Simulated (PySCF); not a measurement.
# C2H7AlO (SMILES CC[O][AlH2]) at 5 levels

Wanted: a comparison of 5 runs (HF/pcseg-1, HF/cc-pVTZ, B3LYP/6-31G*, MP2/STO-3G) of C2H7AlO. 

The results are computed with PySCF 2.14.0.

**1. The system as given**

C2H7AlO: 11 atoms, total charge 0, spin state singlet. SMILES: `CC[O][AlH2]`. Geometry: relaxed at PBE0-D4/def2-TZVP. This is one conformer, not always the lowest.

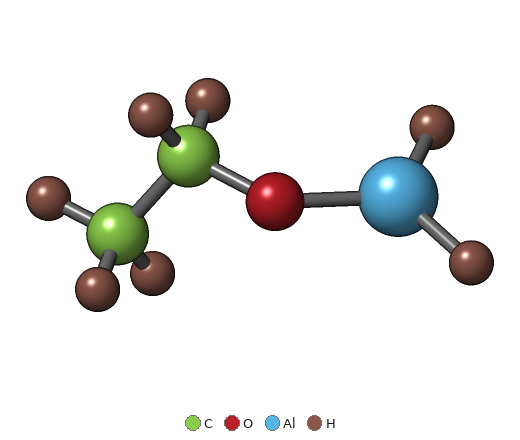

Viewed from a chosen angle; carbon green, oxygen red, aluminium blue, hydrogen brown.

**2. Energy and forces at HF/pcseg-1 (run 1)**

run.py

```python
import pyscf.grad
from pyscf import gto, scf

system = gto.M(
    atom='''
C     -1.291600     0.970400     0.183500
C     -0.116600     0.213400     0.760500
O      0.178600    -0.919600    -0.011800
Al     1.507600    -1.383600    -0.941100
H     -2.164800     0.318900     0.109300
H     -1.547500     1.823500     0.817200
H     -1.059100     1.345000    -0.816700
H     -0.354200    -0.115100     1.779600
H      0.755700     0.879000     0.833700
H      2.756800    -0.410700    -1.023400
H      1.400400    -2.777900    -1.670200
''',
    max_memory=1860,
    basis='pcseg-1',
    charge=0,
    verbose=4,
)

myscf = scf.RHF(system)
myscf.conv_tol = 1e-10
myscf.kernel()
if not myscf.converged:
    myscf = myscf.newton().run(myscf.mo_coeff, myscf.mo_occ)

e_tot = myscf.e_tot
print(f'total energy: {e_tot:.8f} hartree')
grad = myscf.Gradients().kernel()
myscf.analyze()
```

Started as:

```console
$ OMP_NUM_THREADS=1 python run.py
```

The program printed:

```text
PySCF version 2.14.0

[... 91 lines left out ...]
MO #5   energy= -4.88880382803297  occ= 2
[... 17 lines left out ...]
MO #23  energy= 0.136158276770654  occ= 0
[... 17 lines left out ...]
MO #41  energy= 0.732516980032142  occ= 0
[... 17 lines left out ...]
MO #59  energy= 1.62060898097733   occ= 0
[... 17 lines left out ...]
MO #77  energy= 2.51640074807237   occ= 0
[... 17 lines left out ...]
MO #95  energy= 3.70479120128292   occ= 0
[... 109 lines left out ...]
Dipole moment(X, Y, Z, Debye):  0.47747,  0.96579,  0.29962
```

Wall time 18 s (1 thread of Intel Xeon at 2.70GHz, shared host); peak memory 0.2 GiB.

**3. Energy and gradient at HF/cc-pVTZ (run 2)**

start.xyz

```xyz
11

C     -1.291600     0.970400     0.183500
C     -0.116600     0.213400     0.760500
O      0.178600    -0.919600    -0.011800
Al     1.507600    -1.383600    -0.941100
H     -2.164800     0.318900     0.109300
H     -1.547500     1.823500     0.817200
H     -1.059100     1.345000    -0.816700
H     -0.354200    -0.115100     1.779600
H      0.755700     0.879000     0.833700
H      2.756800    -0.410700    -1.023400
H      1.400400    -2.777900    -1.670200
```

input.py

```python
# CC[O][AlH2]
import pyscf.grad
from pyscf import gto

system = gto.M(
    atom='start.xyz',
    spin=0,
    verbose=4,
    charge=0,
    basis='cc-pvtz',
    max_memory=1860,
)

myscf = system.RHF()
myscf.conv_tol = 1e-10
myscf.kernel()
if not myscf.converged:
    myscf = myscf.newton().run(myscf.mo_coeff, myscf.mo_occ)

energy = myscf.e_tot
print(f'total energy: {energy:.8f} hartree')
grad = myscf.Gradients().kernel()
myscf.analyze()
```

Started as:

```console
$ OMP_NUM_THREADS=1 python input.py
```

The program printed:

```text
PySCF version 2.14.0

[... 115 lines left out ...]
MO #27  energy= 0.214630151728936  occ= 0
[... 38 lines left out ...]
MO #66  energy= 1.00289986642002   occ= 0
[... 38 lines left out ...]
MO #105 energy= 2.30229636960746   occ= 0
[... 38 lines left out ...]
MO #144 energy= 3.66859517228005   occ= 0
[... 38 lines left out ...]
MO #183 energy= 4.76338556298349   occ= 0
[... 38 lines left out ...]
MO #222 energy= 14.0781454318293   occ= 0
[... 236 lines left out ...]
Dipole moment(X, Y, Z, Debye):  0.23610,  0.86941,  0.34855
```

It took 4.4 min on 1 thread of Intel Xeon at 2.70GHz, shared host; peak memory 0.14 GiB.

Runs 3 to 4 aren't shown in full; the table further down has their settings and results.

**4. Energy and gradient at MP2/STO-3G (run 5)**

run.py

```python
import pyscf.grad
from pyscf import gto, scf, mp

mol = gto.Mole()
mol.atom = '''
C     -2.440770     1.833790     0.346765
C     -0.220342     0.403268     1.437137
O      0.337505    -1.737792    -0.022299
Al     2.848951    -2.614625    -1.778421
H     -4.090879     0.602634     0.206547
H     -2.924351     3.445916     1.544284
H     -2.001409     2.541682    -1.543339
H     -0.669341    -0.217507     3.362957
H      1.428066     1.661069     1.575465
H      5.209597    -0.776111    -1.933946
H      2.646372    -5.249470    -3.156221
'''
mol.charge = 0
mol.verbose = 3
mol.basis = 'sto-3g'
mol.spin = 0
mol.max_memory = 1860
mol.unit = 'bohr'
mol.build()

hf = scf.RHF(mol)
hf.conv_tol = 1e-10
hf.kernel()
if not hf.converged:
    hf = hf.newton().run(hf.mo_coeff, hf.mo_occ)

pt = mp.MP2(hf, frozen=8).run()
e_final = pt.e_tot
print('E = %.10f Eh' % e_final)
grad = pt.Gradients().kernel()
dip = hf.dip_moment()
pop, q = hf.mulliken_pop()
```

Started as:

```console
$ OMP_NUM_THREADS=1 python run.py
```

The program printed:

```text
converged SCF energy = -391.765918412043
[... 11 lines left out ...]
Dipole moment(X, Y, Z, Debye):  0.62916,  0.37494, -0.12239
[... 43 lines left out ...]
charge of   10H =     -0.26847
```

Wall time 3.6 s (1 thread of Intel Xeon at 2.70GHz, shared host); peak memory 0.13 GiB.

**5. The series**

```tsv
run	level	integration grid	Cartesian functions	energy (Eh)	dipole moment (D) of the reference	HOMO energy (eV)	LUMO energy (eV)	wall time
1	HF/pcseg-1	–	no	-396.559653	1.12	-11.51	1.45	18 s
2	HF/cc-pVTZ	–	no	-396.693563	0.97	-11.48	1.61	4.4 min
3	B3LYP/6-31G* (spherical functions)	5	no	-398.108371	1.01	-7.62	-1.02	43 s
4	B3LYP/6-31G* (Cartesian functions)	5	yes	-398.112493	1.01	-7.62	-1.02	47 s
5	MP2/STO-3G	–	no	-391.935924	0.74	-7.94	9.46	3.6 s
```

**6. Outcome**

| quantity | value |
| --- | --- |
| run 5: total energy | -391.93592 Eh |
| run 5: dipole moment (Hartree–Fock density) | 0.74 D |
| run 5: HOMO energy (Hartree–Fock orbitals) | -7.94 eV |
| run 5: LUMO energy (Hartree–Fock orbitals) | 9.46 eV |
| run 5: HOMO–LUMO gap (Hartree–Fock orbitals) | 17.40 eV |
| run 5: correlation energy (8 core orbitals frozen) | -170.0 mEh |
| run 5: largest force on an atom | 2.982 eV/Å |

Over runs 1, 2, 3, 4 the dipole moment (its size) runs from 0.97 D (HF/cc-pVTZ) to 1.12 D (HF/pcseg-1). Over runs 1, 2, 3, 4 the HOMO–LUMO gap runs from 6.60 eV (B3LYP/6-31G*) to 13.09 eV (HF/cc-pVTZ). The two ends differ in method and basis. In run 5 the basis is minimal, so the values are rough. All runs together took 6.3 min, the longest 4.4 min.
